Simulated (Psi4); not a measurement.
# Single-point calculation of C2H2BF

C2H2BF, SMILES C#CBF, computed with MP2/def2-SVP, RHF (Psi4 1.11).

The geometry comes from this level: PBE0-D4/def2-TZVP.

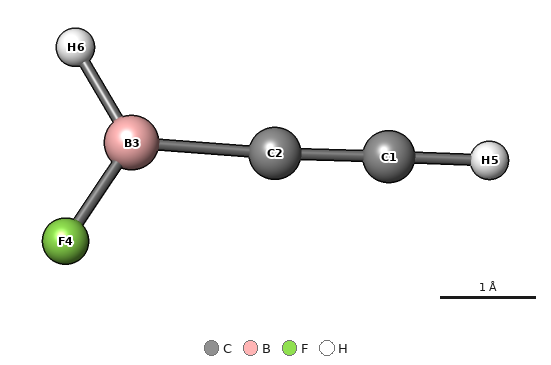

**Figure 1.** The structure as given in the input (ball-and-stick view, seen at a tilt; atoms are numbered from 1 in the order of the input). Bond lengths as drawn: B–C 1.52 Å, B–F 1.32 Å, B–H 1.19 Å, C–C 1.21 Å and C–H 1.07 Å.

### Input file (job.py)
```python
import psi4

psi4.set_memory(1600000000)
psi4.set_num_threads(1)
psi4.set_output_file('output.dat', False)

mol = psi4.geometry("""
0 1
C     -0.021100     0.988400    -1.258500
C      0.000900     0.222400    -0.327200
B      0.026000    -0.684600     0.891800
F      0.064900    -1.994400     0.729000
H     -0.040400     1.658500    -2.087600
H      0.011700    -0.254300     2.006400
symmetry c1
""")

psi4.set_options({
    'basis': 'def2-SVP',
    'reference': 'rhf',
    'scf_type': 'df',
    'num_frozen_docc': 4,
    'basis_guess': True,
})

energy_value = psi4.energy('mp2', molecule=mol)
print('E =', round(energy_value, 9))
```

Launch command:
```bash
python job.py
```

### What the program printed
```
Psi4 1.11 release

  //>>>>>>>>>>>>>>>>>>>>>>>>>>>>>>>>>>>//
  //    Guess SCF, def2-sv_p_ Basis    //
  //<<<<<<<<<<<<<<<<<<<<<<<<<<<<<<<<<<<//

   => Loading Basis Set <=

    Name: DEF2-SV_P_
    Role: ORBITAL
    Keyword: BASIS

         ---------------------------------------------------------
                           SCF Castup computation
         ---------------------------------------------------------
                                   SCF
                              RHF Reference
                        1 Threads,   1525 MiB Core
         ---------------------------------------------------------

  ==> Geometry <==

    Molecular point group: c1
    Full point group: C1

    Geometry (in Angstrom), charge = 0, multiplicity = 1:

       Center              X                  Y                   Z               Mass
    ------------   -----------------  -----------------  -----------------  -----------------
         C           -0.043374882436     1.514655450413    -1.339853548734    12.000000000000
         C           -0.021374882436     0.748655450413    -0.408553548734    12.000000000000
         B            0.003725117564    -0.158344549587     0.810446451266    11.009305360000
         F            0.042625117564    -1.468144549587     0.647646451266    18.998403162730
         H           -0.062674882436     2.184755450413    -2.168953548734     1.007825032230
         H           -0.010574882436     0.271955450413     1.925046451266     1.007825032230

  Running in c1 symmetry.

  Rotational constants: A =      1.78204  B =      0.14262  C =      0.13206 [cm^-1]
  Rotational constants: A =  53424.27360  B =   4275.78320  C =   3958.93228 [MHz]
  Nuclear repulsion =   82.590252321099513

  Charge       = 0
  Multiplicity = 1
  Electrons    = 28
  Nalpha       = 14
  Nbeta        = 14

  ==> Algorithm <==

  SCF Algorithm Type is DF.
  DIIS enabled.
  MOM disabled.
  Fractional occupation disabled.
  Guess Type is SAD.
  Energy threshold   = 1.00e-08
  Density threshold  = 1.00e-08
  Integral threshold = 1.00e-12

  ==> Primary Basis <==

  Basis Set: DEF2-SV_P_
    Blend: DEF2-SV_P_
    Number of shells: 28
    Number of basis functions: 60
    Number of Cartesian functions: 64
    Spherical Harmonics?: true
    Max angular momentum: 2

   => Loading Basis Set <=

    Name: (DEF2-SV_P_ AUX)
    Role: JKFIT
    Keyword: DF_BASIS_SCF

  ==> Integral Setup <==

  DFHelper Memory: AOs need 0.011 GiB; user supplied 1.118 GiB.
  SCF_SUBTYPE=INCORE selected. In-core MEM_DF algorithm will be used.
  Using in-core AOs.

  ==> MemDFJK: Density-Fitted J/K Matrices <==

    J tasked:                   Yes
    K tasked:                   Yes
    wK tasked:                   No
    Memory [MiB]:              1144
    Algorithm:                 Core
    Schwarz Cutoff:           1E-12
    Mask sparsity (%):       1.0000
    Fitting Condition:        1E-10

   => Auxiliary Basis Set <=

  Basis Set: (DEF2-SV_P_ AUX)
    Blend: DEF2-UNIVERSAL-JKFIT
    Number of shells: 112
    Number of basis functions: 338
    Number of Cartesian functions: 400
    Spherical Harmonics?: true
    Max angular momentum: 4

  Minimum eigenvalue in the overlap matrix is 8.8972326940E-04.
  Reciprocal condition number of the overlap matrix is 2.0144551005E-04.
    Using symmetric orthogonalization.

  ==> Pre-Iterations <==

  SCF Guess: Superposition of Atomic Densities via on-the-fly atomic UHF (no occupation information).

   -------------------------
    Irrep   Nso     Nmo
   -------------------------
     A         60      60
   -------------------------
    Total      60      60
   -------------------------

  ==> Iterations <==

                           Total Energy        Delta E     RMS |[F,P]|

   @DF-RHF iter SAD:  -199.62742665043405   -1.99627e+02   0.00000e+00
   @DF-RHF iter   1:  -200.80068964348825   -1.17326e+00   5.46893e-03 DIIS/ADIIS
   @DF-RHF iter   2:  -200.84463651878545   -4.39469e-02   2.85380e-03 DIIS/ADIIS
   @DF-RHF iter   3:  -200.85593641311391   -1.12999e-02   4.78968e-04 DIIS/ADIIS
   @DF-RHF iter   4:  -200.85645197561161   -5.15562e-04   1.88636e-04 DIIS/ADIIS
   @DF-RHF iter   5:  -200.85653801729916   -8.60417e-05   4.96227e-05 DIIS
   @DF-RHF iter   6:  -200.85654605032704   -8.03303e-06   2.24648e-05 DIIS
   @DF-RHF iter   7:  -200.85654989727286   -3.84695e-06   9.74868e-06 DIIS
   @DF-RHF iter   8:  -200.85655141944559   -1.52217e-06   3.25897e-06 DIIS
   @DF-RHF iter   9:  -200.85655158457382   -1.65128e-07   7.46746e-07 DIIS
   @DF-RHF iter  10:  -200.85655158887360   -4.29978e-09   1.20943e-07 DIIS
   @DF-RHF iter  11:  -200.85655158895486   -8.12577e-11   2.48471e-08 DIIS
   @DF-RHF iter  12:  -200.85655158895798   -3.12639e-12   6.85194e-09 DIIS
  Energy and wave function converged.

  ==> Post-Iterations <==

    Orbital Energies [Eh]
    ---------------------

    Doubly Occupied:

       1A    -26.300611     2A    -11.265168     3A    -11.233133
       4A     -7.689875     5A     -1.596140     6A     -1.031752
       7A     -0.813257     8A     -0.753769     9A     -0.711360
      10A     -0.679634    11A     -0.673835    12A     -0.527773
      13A     -0.427021    14A     -0.419161

    Virtual:

      15A      0.072930    16A      0.164931    17A      0.199988
      18A      0.235222    19A      0.252423    20A      0.282864
      21A      0.346693    22A      0.379750    23A      0.417255
      24A      0.480111    25A      0.504466    26A      0.699275
      27A      0.715960    28A      0.731784    29A      0.823670
      30A      0.861823    31A      0.883820    32A      0.889045
      33A      0.937536    34A      1.089977    35A      1.218452
      36A      1.244176    37A      1.309743    38A      1.384278
      39A      1.498158    40A      1.581190    41A      1.583098
      42A      1.682869    43A      1.720677    44A      1.788640
      45A      1.807464    46A      1.869493    47A      1.923938
      48A      1.962428    49A      2.161921    50A      2.238648
      51A      2.263048    52A      2.767286    53A      2.919811
      54A      2.957938    55A      3.460694    56A      3.471729
      57A      3.656244    58A      3.719738    59A      3.859017
      60A      4.213645

    Final Occupation by Irrep:
              A
    DOCC [    14 ]
    NA   [    14 ]
    NB   [    14 ]

  @DF-RHF Final Energy:  -200.85655158895798

   => Energetics <=

    Nuclear Repulsion Energy =             82.5902523210995128
    One-Electron Energy =                -438.6486307741588462
    Two-Electron Energy =                 155.2018268641013492
    Total Energy =                       -200.8565515889579842

Computation Completed

  //>>>>>>>>>>>>>>>>>>>>>>>>>>>>>>>>>>>//
  //                SCF                //
  //<<<<<<<<<<<<<<<<<<<<<<<<<<<<<<<<<<<//

   => Loading Basis Set <=

    Name: DEF2-SVP
    Role: ORBITAL
    Keyword: BASIS

         ---------------------------------------------------------
                                   SCF
                              RHF Reference
                        1 Threads,   1525 MiB Core
         ---------------------------------------------------------

  ==> Geometry <==

    Molecular point group: c1
    Full point group: C1

    Geometry (in Angstrom), charge = 0, multiplicity = 1:

       Center              X                  Y                   Z               Mass
    ------------   -----------------  -----------------  -----------------  -----------------
         C           -0.043374882436     1.514655450413    -1.339853548734    12.000000000000
         C           -0.021374882436     0.748655450413    -0.408553548734    12.000000000000
         B            0.003725117564    -0.158344549587     0.810446451266    11.009305360000
         F            0.042625117564    -1.468144549587     0.647646451266    18.998403162730
         H           -0.062674882436     2.184755450413    -2.168953548734     1.007825032230
         H           -0.010574882436     0.271955450413     1.925046451266     1.007825032230

  Running in c1 symmetry.

  Rotational constants: A =      1.78204  B =      0.14262  C =      0.13206 [cm^-1]
  Rotational constants: A =  53424.27360  B =   4275.78320  C =   3958.93228 [MHz]
  Nuclear repulsion =   82.590252321099513

  Charge       = 0
  Multiplicity = 1
  Electrons    = 28
  Nalpha       = 14
  Nbeta        = 14

  ==> Algorithm <==

  SCF Algorithm Type is DF.
  DIIS enabled.
  MOM disabled.
  Fractional occupation disabled.
  Guess Type is SAD.
  Energy threshold   = 1.00e-08
  Density threshold  = 1.00e-08
  Integral threshold = 1.00e-12

  ==> Primary Basis <==

  Basis Set: DEF2-SVP
    Blend: DEF2-SVP
    Number of shells: 30
    Number of basis functions: 66
    Number of Cartesian functions: 70
    Spherical Harmonics?: true
    Max angular momentum: 2

   => Loading Basis Set <=

    Name: (DEF2-SVP AUX)
    Role: JKFIT
    Keyword: DF_BASIS_SCF

  Computing basis projection from DEF2-SV_P_ to DEF2-SVP

  ==> Integral Setup <==

  DFHelper Memory: AOs need 0.012 GiB; user supplied 1.118 GiB.
  SCF_SUBTYPE=INCORE selected. In-core MEM_DF algorithm will be used.
  Using in-core AOs.

  ==> MemDFJK: Density-Fitted J/K Matrices <==

    J tasked:                   Yes
    K tasked:                   Yes
    wK tasked:                   No
    Memory [MiB]:              1144
    Algorithm:                 Core
    Schwarz Cutoff:           1E-12
    Mask sparsity (%):       2.5253
    Fitting Condition:        1E-10

   => Auxiliary Basis Set <=

  Basis Set: (DEF2-SVP AUX)
    Blend: DEF2-UNIVERSAL-JKFIT
    Number of shells: 112
    Number of basis functions: 338
    Number of Cartesian functions: 400
    Spherical Harmonics?: true
    Max angular momentum: 4

  Minimum eigenvalue in the overlap matrix is 8.8216973235E-04.
  Reciprocal condition number of the overlap matrix is 1.9889438068E-04.
    Using symmetric orthogonalization.

  ==> Pre-Iterations <==

  SCF Guess: Orbitals guess was supplied from a previous computation.

   -------------------------
    Irrep   Nso     Nmo
   -------------------------
     A         66      66
   -------------------------
    Total      66      66
   -------------------------

  ==> Iterations <==

                           Total Energy        Delta E     RMS |[F,P]|

   @DF-RHF iter   0:  -200.85655158893152   -2.00857e+02   2.07824e-03
   @DF-RHF iter   1:  -200.86234206127634   -5.79047e-03   2.37974e-04 DIIS/ADIIS
   @DF-RHF iter   2:  -200.86243249930783   -9.04380e-05   3.43178e-05 DIIS
   @DF-RHF iter   3:  -200.86243474124541   -2.24194e-06   1.01241e-05 DIIS
   @DF-RHF iter   4:  -200.86243495489293   -2.13648e-07   2.07387e-06 DIIS
   @DF-RHF iter   5:  -200.86243497245957   -1.75666e-08   7.93355e-07 DIIS
   @DF-RHF iter   6:  -200.86243497515855   -2.69898e-09   2.74429e-07 DIIS
   @DF-RHF iter   7:  -200.86243497598375   -8.25196e-10   1.47061e-07 DIIS
   @DF-RHF iter   8:  -200.86243497625046   -2.66709e-10   8.34297e-08 DIIS
   @DF-RHF iter   9:  -200.86243497638026   -1.29802e-10   1.50101e-08 DIIS
   @DF-RHF iter  10:  -200.86243497638253   -2.27374e-12   2.18746e-09 DIIS
  Energy and wave function converged.

  ==> Post-Iterations <==

    Orbital Energies [Eh]
    ---------------------

    Doubly Occupied:

       1A    -26.300414     2A    -11.267687     3A    -11.233131
       4A     -7.691135     5A     -1.595700     6A     -1.031358
       7A     -0.812897     8A     -0.752781     9A     -0.710664
      10A     -0.679167    11A     -0.673181    12A     -0.527186
      13A     -0.426549    14A     -0.418675

    Virtual:

      15A      0.072854    16A      0.164362    17A      0.199937
      18A      0.235311    19A      0.251961    20A      0.282792
      21A      0.346176    22A      0.379487    23A      0.418011
      24A      0.478600    25A      0.503672    26A      0.699031
      27A      0.712458    28A      0.731005    29A      0.806702
      30A      0.847946    31A      0.872048    32A      0.883436
      33A      0.934855    34A      1.084422    35A      1.189570
      36A      1.215696    37A      1.293448    38A      1.361253
      39A      1.476706    40A      1.541305    41A      1.579235
      42A      1.608731    43A      1.661443    44A      1.682020
      45A      1.730328    46A      1.792286    47A      1.798952
      48A      1.845129    49A      1.932823    50A      2.016215
      51A      2.135464    52A      2.213568    53A      2.233079
      54A      2.255285    55A      2.392237    56A      2.483640
      57A      2.826960    58A      3.119455    59A      3.159777
      60A      3.198961    61A      3.473576    62A      3.517486
      63A      3.724158    64A      3.933032    65A      4.134909
      66A      4.218128

    Final Occupation by Irrep:
              A
    DOCC [    14 ]
    NA   [    14 ]
    NB   [    14 ]

  @DF-RHF Final Energy:  -200.86243497638253

   => Energetics <=

    Nuclear Repulsion Energy =             82.5902523210995128
    One-Electron Energy =                -438.6643231798507259
    Two-Electron Energy =                 155.2116358823686824
    Total Energy =                       -200.8624349763825307

Computation Completed

Properties will be evaluated at   0.000000,   0.000000,   0.000000 [a0]

Properties computed using the SCF density matrix

 Multipole Moments:

 ------------------------------------------------------------------------------------
     Multipole            Electronic (a.u.)      Nuclear  (a.u.)        Total (a.u.)
 ------------------------------------------------------------------------------------

 L = 1.  Multiply by 2.5417464519 to convert [e a0] to [Debye]
 Dipole X            :          0.0932762           -0.1124325           -0.0191562
 Dipole Y            :         -3.1903298            3.8390780            0.6487483
 Dipole Z            :          1.3590873           -1.6125021           -0.2534148
 Magnitude           :                                                    0.6967498

 ------------------------------------------------------------------------------------

	total time  =          1 seconds =       0.02 minutes

  //>>>>>>>>>>>>>>>>>>>>>>>>>>>>>>>>>>>//
  //               DFMP2               //
  //<<<<<<<<<<<<<<<<<<<<<<<<<<<<<<<<<<<//

   => Loading Basis Set <=

    Name: (DEF2-SVP AUX)
    Role: RIFIT
    Keyword: DF_BASIS_MP2

	 --------------------------------------------------------
	                          DF-MP2
	      2nd-Order Density-Fitted Moller-Plesset Theory
	              RMP2 Wavefunction,   1 Threads

	 --------------------------------------------------------

   => Auxiliary Basis Set <=

  Basis Set: (DEF2-SVP AUX)
    Blend: DEF2-SVP-RI
    Number of shells: 76
    Number of basis functions: 220
    Number of Cartesian functions: 250
    Spherical Harmonics?: true
    Max angular momentum: 3

	 --------------------------------------------------------
	                 NBF =    66, NAUX =   220
	 --------------------------------------------------------
	   CLASS    FOCC     OCC    AOCC    AVIR     VIR    FVIR
	   PAIRS       4      14      10      52      52       0
	 --------------------------------------------------------

	-----------------------------------------------------------
	 ==================> DF-MP2 Energies <====================
	-----------------------------------------------------------
	 Reference Energy          =    -200.8624349763825307 [Eh]
	 Singles Energy            =      -0.0000000000000000 [Eh]
	 Same-Spin Energy          =      -0.1301676346902115 [Eh]
	 Opposite-Spin Energy      =      -0.3794010668530675 [Eh]
	 Correlation Energy        =      -0.5095687015432789 [Eh]
	 Total Energy              =    -201.3720036779258180 [Eh]
	-----------------------------------------------------------
	 ================> DF-SCS-MP2 Energies <==================
	-----------------------------------------------------------
	 SCS Same-Spin Scale       =       0.3333333333333333 [-]
	 SCS Opposite-Spin Scale   =       1.2000000000000000 [-]
	 SCS Same-Spin Energy      =      -0.0433892115634038 [Eh]
	 SCS Opposite-Spin Energy  =      -0.4552812802236809 [Eh]
	 SCS Correlation Energy    =      -0.4986704917870847 [Eh]
	 SCS Total Energy          =    -201.3611054681696260 [Eh]
	-----------------------------------------------------------

	total time  =          0 seconds =       0.00 minutes
```

### Standard output
```
E = -201.372003678
```

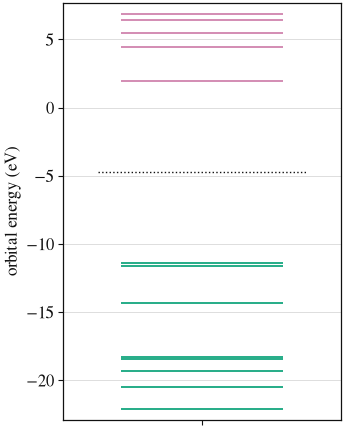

**Figure 2.** Orbital energies near the frontier (SCF reference); the dotted line parts filled from empty levels, and levels within 0.02 eV of each other stand side by side. Highest filled −11.39 eV, lowest empty 1.98 eV, 13.37 eV apart.

### Summary

| quantity | value |
| --- | --- |
| outcome | converged |
| total energy | −201.372004 hartree |
| SCF energy | −200.862435 hartree |
| MP2 energy | −201.372004 hartree |
| correlation energy | −0.509569 hartree |
| basis functions | 66 |
| HOMO of the SCF reference | −11.39 eV |
| LUMO of the SCF reference | 1.98 eV |
| hardware | 1 thread of Intel Xeon (Granite Rapids), 64 GiB of memory available, shared host |
| wall time | 1.8 s |
| peak memory | 0.21 GiB |
